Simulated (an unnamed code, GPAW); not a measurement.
## The basis that the transmission of a Sc chain with a Cl atom bridging one bond needs

Aim: T(E), conductance and thermopower of a Sc chain with a Cl atom bridging one bond, and what cheaper settings cost in accuracy.

Method: unnamed-code plane waves; Landauer transmission by layers, zero bias, in the first sound run; inputs show where later runs differ, in GPAW 26.7.0 and the unnamed code.

## Step 1: Set-up

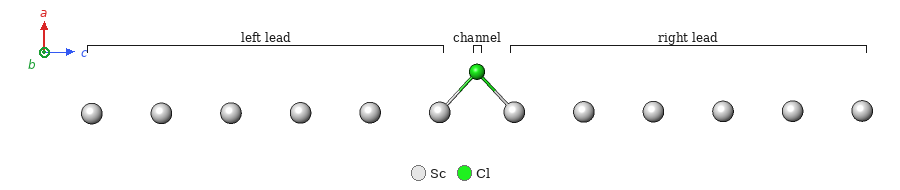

Start, viewed from the side, with the c axis across the page; scandium white, chlorine green.

The cell holds 13 atoms: 12 Sc and 1 Cl. Cell: a = 9.000 Å, b = 9.000 Å, c = 33.800 Å, α = 90.0°, β = 90.0°, γ = 90.0°. Regions: left lead, 6 atoms (6 Sc); channel, 1 atom (1 Cl); right lead, 6 atoms (6 Sc). Vacuum lies along a and b. The structure is stacked along c, and the current runs across the ab planes.

## Step 2: Plane waves, PBE

A plane-wave run comes first: its basis does not favour the atoms, so it serves as the reference for the orbital bases.

The input, input.yaml:

```yaml
crystal:
  lattice:
    - [9.0, 0.0, 0.0]
    - [0.0, 9.0, 0.0]
    - [0.0, 0.0, 33.8]
  atoms:
    - { symbol: Sc, position: [0.5, 0.5, 0.0414201183] }
    - { symbol: Sc, position: [0.5, 0.5, 0.124260355] }
    - { symbol: Sc, position: [0.5, 0.5, 0.2071005917] }
    - { symbol: Sc, position: [0.5, 0.5, 0.2899408284] }
    - { symbol: Sc, position: [0.5, 0.5, 0.3727810651] }
    - { symbol: Sc, position: [0.5, 0.5, 0.4556213018] }
    - { symbol: Cl, position: [0.680029627, 0.5, 0.5] }
    - { symbol: Sc, position: [0.5, 0.5, 0.5443786982] }
    - { symbol: Sc, position: [0.5, 0.5, 0.6272189349] }
    - { symbol: Sc, position: [0.5, 0.5, 0.7100591716] }
    - { symbol: Sc, position: [0.5, 0.5, 0.7928994083] }
    - { symbol: Sc, position: [0.5, 0.5, 0.875739645] }
    - { symbol: Sc, position: [0.5, 0.5, 0.9585798817] }
kpoints:
  mp_grid: { grid: [1, 1, 3] }
hamiltonian:
  xc: pbe
scf:
  occupations: { method: fermi_dirac, width: 0.1 }
output:
  transmission:
    leads: [[0, 1]]
    e_range: [-2, 2]
    de: 0.05
    kmesh: [1, 1]
    reduced_basis: true
  write_potential: true
  write_density: true
  volumetric_format: npy
  elf: true
```

Launch:

```console
dft run input.yaml --threads 2 --pin off --max-ram 4096MiB --backend cpu --events-out ev --progress --plain --runs-dir out
```

Numbers of over 12 decimals in the logs are rounded to 6 here.

What it wrote:

```text
Engine: dft, aarch64-unknown-linux-gnu
Pseudopotentials: kind: paw
Pseudopotential: Sc, paw, valence charge 11, recommended cutoff 420 eV (normal), Sc.paw
Pseudopotential: Cl, paw, valence charge 7, recommended cutoff 420 eV (normal), Cl.paw
Functional definition: PBE
  parameter kappa = 0.804
  parameter beta = 0.066725
  exchange = pbe_x(kappa = kappa, mu = beta*pi^2/3)
  correlation = pbe_c(beta = beta)
Crystal: 13 atoms, lattice volume = 2737.800 Å³
Basis set: ecut = 420 eV, 53525 PW (Γ)
Bands: 84, of which v1, the nominal top of the filled ones, is band 70 counted from 1 (69 counted from 0)
Symmetry: 4 space group operations
Space group: Pmm2 (ITA 25), of the structure as read, at distance tolerance 1.4e-4 Å
k-points: 2 of 3
Non-local potential: Sc, projectors of the file, l = 0: 3, l = 1: 2, l = 2: 3, l = 3: 1
Non-local potential: Cl, projectors of the file, l = 0: 2, l = 1: 2, l = 2: 2
PAW form: soft (Blöchl's): semilocal exchange-correlation on the pseudo side does not see the compensation charge
PAW one-centre angular grid: Sc, 590 points (default); XC on 64 Gauss nodes
PAW one-centre angular grid: Cl, 110 points (default); XC on 64 Gauss nodes
Initial density: superposition of atomic densities (neutral atoms: chi_scale 0, normalization atom), corrected by the library's trained network
Initial wavefunctions: pseudopotential atomic-orbital guess
Functional: x = pbe(κ = 0.804, μ = 0.219515), c = pbe(β = 0.066725)
SCF iter   1: F=—  HF=-26676.664562 eV  |F-HF|=—  |Δ(HF+E_count)|=         —  Δρ=3.50e-3  dr2=1.44e0  ethr=1.77e-3  ⟨swp⟩=11.0  Hψ=1672  notcnv=0
automatic band count: the SCF goes on with 98 bands, as 84 were too few: the levels above may hold too much charge
preconditioner: auto → LDOS  [metal: Δε(μ)=0.014 eV  Ē_g=2.136 eV  σ=0.100 eV  W_gap=0.03  n_scr=236 (ndim 8)  ℏωp=4.5 eV  f_vac=0.636  D(μ)=43.48/eV (n_scr^D=246)  β→1.0]
SCF iter   2: F=—  HF=-26676.659442 eV  |F-HF|=—  |Δ(HF+E_count)|=   5.12e-3  Δρ=1.33e-3  dr2=1.93e-1  ethr=1.04e-3  ⟨swp⟩=1.5  Hψ=241  notcnv=0
SCF iter   3: F=—  HF=-26676.661847 eV  |F-HF|=—  |Δ(HF+E_count)|=   2.40e-3  Δρ=9.84e-4  dr2=4.34e-2  ethr=1.39e-4  ⟨swp⟩=3.0  Hψ=387  notcnv=0
SCF iter   4: F=—  HF=-26676.656241 eV  |F-HF|=—  |Δ(HF+E_count)|=   5.61e-3  Δρ=2.88e-4  dr2=6.51e-3  ethr=3.12e-5  ⟨swp⟩=2.0  Hψ=318  notcnv=0
SCF iter   5: F=—  HF=-26676.656758 eV  |F-HF|=—  |Δ(HF+E_count)|=   5.16e-4  Δρ=1.14e-4  dr2=1.49e-3  ethr=4.69e-6  ⟨swp⟩=15.0  Hψ=3297  notcnv=0
automatic band count: the SCF goes on with 126 bands, as 98 were too few: the levels above may hold too much charge
SCF iter   6: F=—  HF=-26676.656950 eV  |F-HF|=—  |Δ(HF+E_count)|=   1.92e-4  Δρ=5.97e-5  dr2=3.02e-4  ethr=1.07e-6  ⟨swp⟩=2.0  Hψ=378  notcnv=0
SCF iter   7: F=—  HF=-26676.656947 eV  |F-HF|=—  |Δ(HF+E_count)|=   2.42e-6  Δρ=2.18e-5  dr2=4.84e-5  ethr=2.18e-7  ⟨swp⟩=2.0  Hψ=373  notcnv=0
SCF iter   8: F=—  HF=-26676.657086 eV  |F-HF|=—  |Δ(HF+E_count)|=   1.39e-4  Δρ=1.11e-5  dr2=7.59e-6  ethr=3.48e-8  ⟨swp⟩=2.0  Hψ=301  notcnv=0
SCF iter   9: F=—  HF=-26676.657088 eV  |F-HF|=—  |Δ(HF+E_count)|=   1.91e-6  Δρ=4.62e-6  dr2=1.45e-6  ethr=5.46e-9  ⟨swp⟩=2.0  Hψ=303  notcnv=0
SCF iter  10: F=—  HF=-26676.657088 eV  |F-HF|=—  |Δ(HF+E_count)|=   1.23e-7  Δρ=1.81e-6  dr2=1.91e-7  ethr=1.04e-9  ⟨swp⟩=2.0  Hψ=301  notcnv=0
iter 11 met the thresholds in force, and the SCF goes on: an eigenvalue changes by 29.91 meV, over its tolerance of 10.00 meV (output.eigenvalues, Limitations)
SCF iter  11: F=-26676.657089 eV  HF=-26676.657089 eV  |F-HF|=1.82e-10  |Δ(HF+E_count)|=   1.33e-7  Δρ=9.54e-7  dr2=5.40e-8  ethr=7.19e-11  ⟨swp⟩=13.5  Hψ=576  notcnv=0
iter 12 met the thresholds in force, and the SCF goes on: an eigenvalue changes by 29.91 meV, over its tolerance of 10.00 meV (output.eigenvalues, Limitations)
SCF iter  12: F=-26676.657089 eV  HF=-26676.657089 eV  |F-HF|=1.08e-9  |Δ(HF+E_count)|=   3.75e-8  Δρ=4.39e-7  dr2=7.78e-9  ethr=3.88e-11  ⟨swp⟩=1.0  Hψ=615  notcnv=0
SCF iter  13: F=-26676.657089 eV  HF=-26676.657089 eV  |F-HF|=2.55e-11  |Δ(HF+E_count)|=   2.75e-9  Δρ=1.11e-7  dr2=5.39e-10  ethr=5.60e-12  ⟨swp⟩=1.0  Hψ=746  notcnv=0
SCF 1 converged in 13 iterations: F = -26676.657089 eV  dr2 = 5.39e-10
  greatest PAW one-centre occupation: 0.998 electrons in one spin orbital (limit 2), on the Sc atom at site 4 (counted from 0), in its partial waves of l = 0
transmission: 6 of 54 steps passed
transmission: 11 of 54 steps passed
[...]
transmission: 54 of 54 steps passed
WARN: The input density's exchange-correlation potential varies sharply where the density is thin. Do not read a vacuum level from v_tot or v_xc, or from such a field of the output density. On a cell that repeats whose density bears no net charge and no dipole along the vacuum's axis use v_es (v_loc + v_h of the components); under efield.dipole_correction with no amplitude use v_es + v_field, which holds any external [...]
SCF converged after 13 iterations
an eigenvalue changed by more than its tolerance at an iteration that met the thresholds in force, so the SCF went on 2 times: the last check was not made
the last check of whether an eigenvalue changes by more than its tolerance under the output density was not made (no_room)
Free energy (F): -26676.657089 eV
Harris-Foulkes:  -26676.657089 eV  (|F-HF|=2.55e-11)
Internal energy: -26675.167650 eV  (E = F + TS)
E sigma→0 (E₀):  -26675.912369 eV
Entropy (-TS):   -1.489439 eV (-114.572 meV/atom)
Fermi energy:    -1.347871 eV
--- Per-component energies (eV) ---
  E_band       = -3570.571199
  E_kinetic    = 3283.958153
  E_local      = -26882.940035  (includes V_loc(G=0)·N_el)
  E_nonlocal   = 1074.949698
  E_hartree    = 10999.824350
  E_xc         = -1329.388719
  E_vxc        = -1631.507136  (∫ρ·V_xc dr)
  E_paw        = -12141.110614  (= ΣΔE_a)
  E_vpaw       = -1414.680324  (= ΣTr[D̂ρ^β])
  E_aug_tail   = 0.000213  (compensation charges beyond the density's cutoff)
  E_ewald      = -1680.460694
  E_smearing   = -1.489439  (= −TS)
  E_closure    = -0.000000  (closes the sum)
  Σ components = -26676.657089   (vs F -26676.657089, Δ=0.00e0)
--- Band table (eV) ---
  k-point 0: bands = [... 66 lower, -1.4265, -1.3997, -1.3844, -1.3545, -1.3182, -1.3051, -1.2795, -1.1606, ... 52 higher]
  k-point 1: bands = [... 66 lower, -1.4726, -1.4597, -1.4092, -1.3704, -1.2716, -1.2557, -1.2160, -1.1498, ... 52 higher]
--- Transmission ---
  basis      : 717 plane waves across, 54 finite elements along
  points     : 1, standing for a mesh of 1 x 1
  energies   : 81 from -2.000000 to 2.000000 eV about the Fermi level, 0.050000 eV apart; the leads are filled to 0.000000 eV, and channels, transmission and decay are at 0.000000 eV
  crystal 0  : Sc1, at the sites [0, 1], period 2.8000 Å, over 33.60 Å; its Hamiltonian steps by up to 3.6 meV
    offset         : up to 0.0000 Å between an atom of the period and one for which it stands
    channels       : 4.000000e0 a spin
    conductance    : none, the energies end too early or step too widely for 300 K: set another output.transmission.e_range or a lower de, or, where they end at an eighth of basis.ecutwfc, a higher one
  junction   : crystal 0 to crystal 0, 0.70 to 31.70 Å
    transmission   : 2.975899e0 a spin
    conductance    : none, the energies end too early or step too widely for 300 K: set another output.transmission.e_range or a lower de, or, where they end at an eighth of basis.ecutwfc, a higher one
```

It took 32 min on 2 threads of Arm Neoverse V1, shared host; peak memory 3.1 GiB; 58 min of CPU time.

Reading the cycles: dr2 is the Hartree energy of the density residual (eV), the measure of convergence; HF is the Harris–Foulkes estimate of the energy, which meets the free energy F at convergence.

This run has no spin polarisation although its electron count is odd.

Numbers from this step:

| Property | Result |
| --- | --- |
| free energy | -26676.6571 eV |
| smearing term TS | 1.489 eV |
| symmetry operations | 4 |
| lead level | 0 eV from the Fermi level |
| transmission at the Fermi level (one spin) | 2.976 |
| open channels of the lead at the Fermi level (one spin) | 4 |
| step of the potential along the lead | 3.6 meV |
| offset of the lead | 0 Å |

One spin. Table of transmission, zone mean by energy, zero at the Fermi level:

```tsv
energy (eV)	transmission, zone mean
-2.0000	0.246
-1.7500	0.423
-1.5000	0.625
-1.2500	0.797
-1.0000	0.916
-0.7500	0.984
-0.5000	0.997
-0.2500	1.63
0.0000	2.98
0.2500	3.01
0.5000	3.85
0.5500	4.02
0.7500	2.44
1.0000	2.47
1.2500	2.28
1.5000	0.822
1.7500	1.05
2.0000	0.00272
```

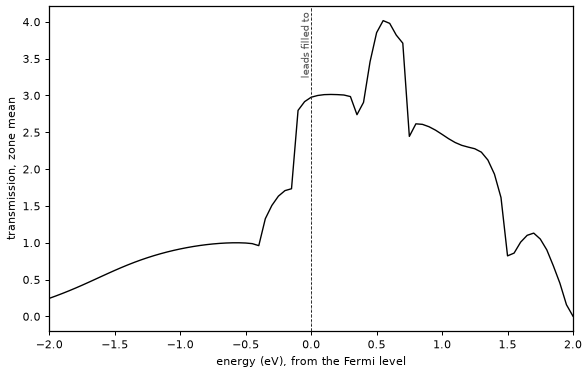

Transmission, zone mean against energy.

One spin. Table of open channels, zone mean by energy, zero at the Fermi level:

```tsv
energy (eV)	open channels, zone mean
-2.000	1
-1.500	1
-1.000	1
-0.500	1
0.000	4
0.500	6
1.000	4
1.500	2
2.000	1
```

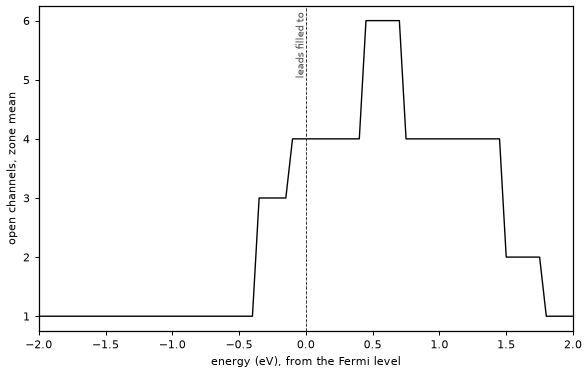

Open channels, zone mean, plotted against energy.

Crystal 0, spin -, k parallel (0, 0); distinct values, listed up to 1.5 1/Å. Im kz of the slowest decaying states against energy, zero at the Fermi level:

```tsv
energy (eV)	decay 1 (Å⁻¹)	decay 2 (Å⁻¹)	decay 3 (Å⁻¹)	decay 4 (Å⁻¹)
-2.0000	0.659	0.690	0.690	0.964
-1.7500	0.613	0.641	0.641	0.921
-1.5000	0.564	0.586	0.586	0.875
-1.2500	0.510	0.522	0.522	0.825
-1.0000	0.445	0.446	0.450	0.770
-0.7500	0.347	0.347	0.382	0.709
-0.5000	0.191	0.191	0.297	0.638
-0.2500	0.176	0.553	0.582	0.681
0.0000	0.446	0.476	0.619	0.619
0.2500	0.286	0.325	0.544	0.544
0.5000	0.441	0.441	0.750	0.935
0.7500	0.203	0.203	0.702	0.892
1.0000	0.314	0.314	0.651	0.846
1.2500	0.343	0.595	0.798	0.955
1.5000	0.100	0.104	0.350	0.533
1.7500	0.331	0.331	0.342	0.342
2.0000	0.0633	0.322	0.322	0.378
```

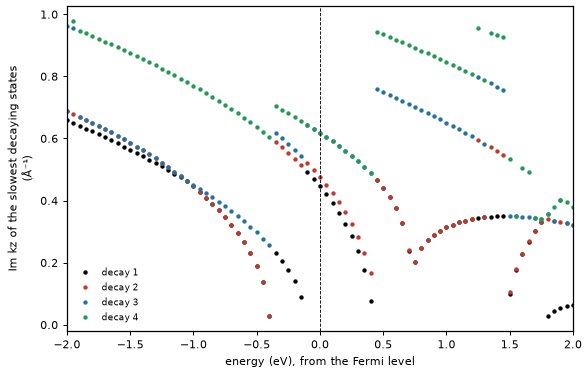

Im kz of the slowest decaying states, plotted against energy.

Crystal 0, spin -, k parallel (0, 0). The Re kz of states that move upwards by energy, zero at the Fermi level:

```tsv
energy (eV)	channel 1 (Å⁻¹)	channel 2 (Å⁻¹)	channel 3 (Å⁻¹)	channel 4 (Å⁻¹)	channel 5 (Å⁻¹)	channel 6 (Å⁻¹)
-2.0000	0.321	-	-	-	-	-
-1.7500	0.390	-	-	-	-	-
-1.5000	0.450	-	-	-	-	-
-1.2500	0.505	-	-	-	-	-
-1.0000	0.557	-	-	-	-	-
-0.7500	0.606	-	-	-	-	-
-0.5000	0.654	-	-	-	-	-
-0.2500	-0.887	-0.887	0.700	-	-	-
0.0000	-0.723	-0.723	0.163	0.745	-	-
0.2500	-0.589	-0.589	0.292	0.789	-	-
0.5000	-0.444	-0.444	0.168	0.220	0.382	0.833
0.7500	0.426	0.445	0.456	0.878	-	-
1.0000	0.522	0.606	0.616	0.923	-	-
1.2500	0.585	0.789	0.795	0.970	-	-
1.5000	0.646	1.02	-	-	-	-
1.7500	0.709	1.10	-	-	-	-
2.0000	0.779	-	-	-	-	-
```

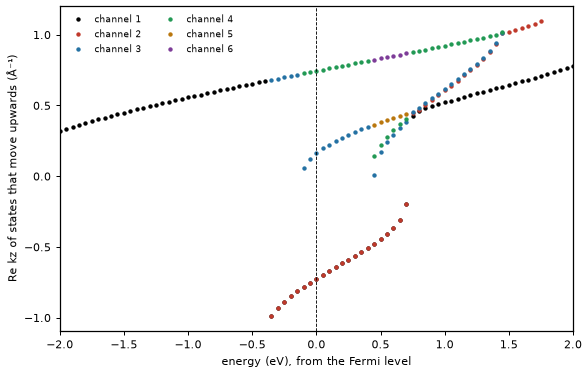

Re kz of states that move upwards against energy.

The electrostatic potential energy of an electron (with the applied field's), less the Fermi level, planar mean oscillates, so the rows of the table below give means over windows of 2.82 Å about each position, cut where the curve ends. Its maxima inside the range that stand out by 2 % of the span (Å: eV): 2.8: 2.64, 5.6: 2.65, 8.4: 2.65, 11.3: 2.65, 13.9: 2.77, 16.2: 1.79, 17.6: 1.79, 19.9: 2.77, 22.5: 2.65, 25.4: 2.65, 28.2: 2.65, 31.0: 2.64. Its minima: 1.4: 0.668, 4.2: 0.674, 7.0: 0.674, 9.9: 0.691, 12.5: 0.743, 15.4: 0.849, 16.9: 1.42, 18.4: 0.849, 21.3: 0.743, 23.9: 0.691, 26.8: 0.674, 29.6: 0.674, 32.4: 0.668.

The electrostatic potential energy of an electron (with the applied field's), less the Fermi level, planar mean by z; means over each step:

```tsv
z (Å)	electrostatic potential energy of an electron (with the applied field's), less the Fermi level, planar mean (eV)
1.41	1.81
4.23	1.81
7.05	1.81
9.87	1.81
12.69	1.87
15.51	1.65
18.33	1.67
21.15	1.87
23.97	1.81
26.79	1.81
29.61	1.81
32.43	1.75
```

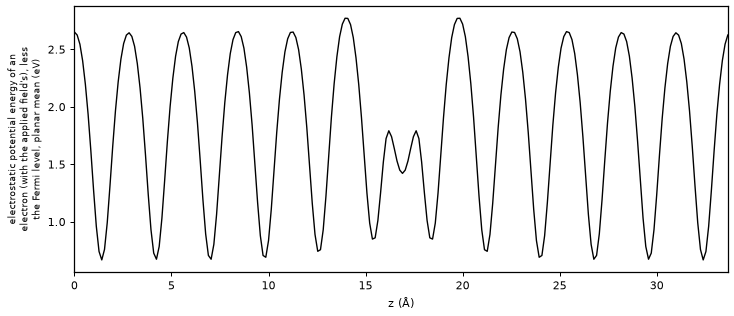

Electrostatic potential energy of an electron (with the applied field's), less the Fermi level, planar mean, plotted against z.

The valence density, planar mean oscillates, so the rows of the table below give means over windows of 2.82 Å about each position, cut where the curve ends. Its maxima inside the range that stand out by 2 % of the span (Å: e/Å³): 1.4: 0.112, 4.2: 0.111, 7.0: 0.111, 9.9: 0.111, 12.5: 0.110, 15.4: 0.114, 17.0: 0.0675, 18.4: 0.114, 21.3: 0.110, 23.9: 0.111, 26.8: 0.111, 29.6: 0.111, 32.4: 0.112. Its minima: 2.8: 0.0144, 5.6: 0.0144, 8.4: 0.0145, 11.3: 0.0143, 14.1: 0.0145, 16.2: 0.0517, 17.6: 0.0517, 19.7: 0.0145, 22.5: 0.0143, 25.4: 0.0145, 28.2: 0.0144, 31.0: 0.0144.

The valence density, planar mean by z; means over each step:

```tsv
z (Å)	valence density, planar mean (e/Å³)
1.41	0.0483
4.23	0.0483
7.05	0.0482
9.87	0.0482
12.69	0.0483
15.51	0.0635
18.33	0.0627
21.15	0.0482
23.97	0.0482
26.79	0.0482
29.61	0.0483
32.43	0.0506
```

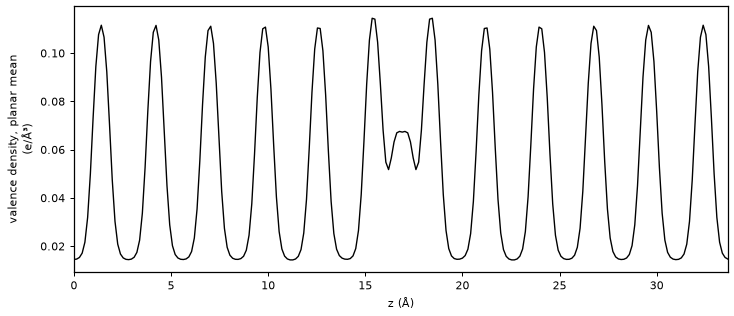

Valence density, planar mean against z.

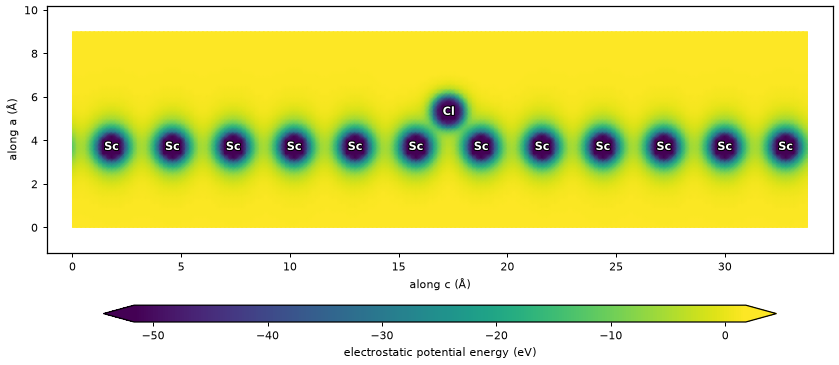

Electrostatic potential energy in the ca plane at fractional y = 0.500, with atoms of Sc and Cl within 0.2 Å of it. With pseudopotentials it is smooth inside the atoms' cores, unlike the true potential.

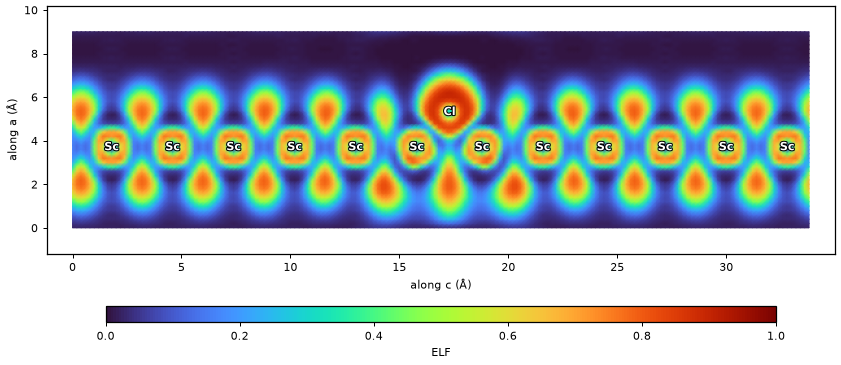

ELF in the ca plane at fractional y = 0.500, with atoms of Sc and Cl within 0.2 Å of it. It is the smooth field of the valence electrons, not physical close to the nuclei.

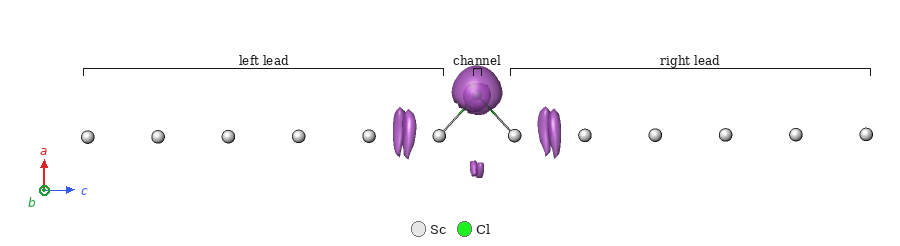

Surface of ELF = 0.82.

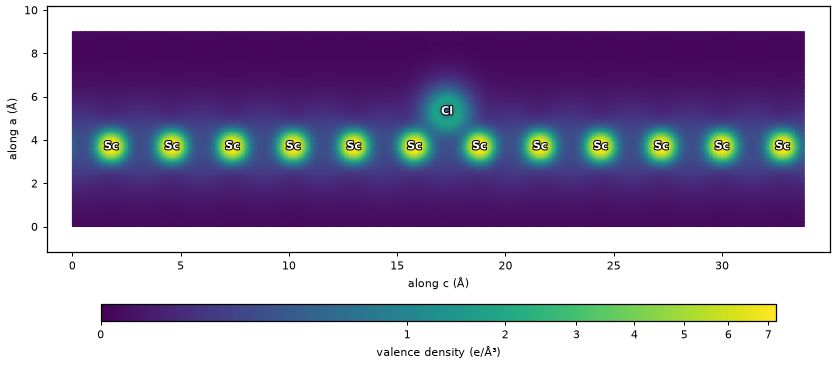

Valence density in the ca plane at fractional y = 0.500, with atoms of Sc and Cl within 0.2 Å of it. It is the smooth field of the valence electrons, not physical close to the nuclei. The colour scale is stretched toward low values.

T at the Fermi level is 2.98 of 4 open channels a spin.

[end of part 1 of 3]

[Logs are printed without paths, hosts, clocks, repeated set-up lines and the standing remarks that a program may print on its own settings, such as how far it seeks lower states.]

[Hosts, paths, dates, database ids (printed as entryN), source tags and the programs' standing remarks are cut or masked in the printed files.]
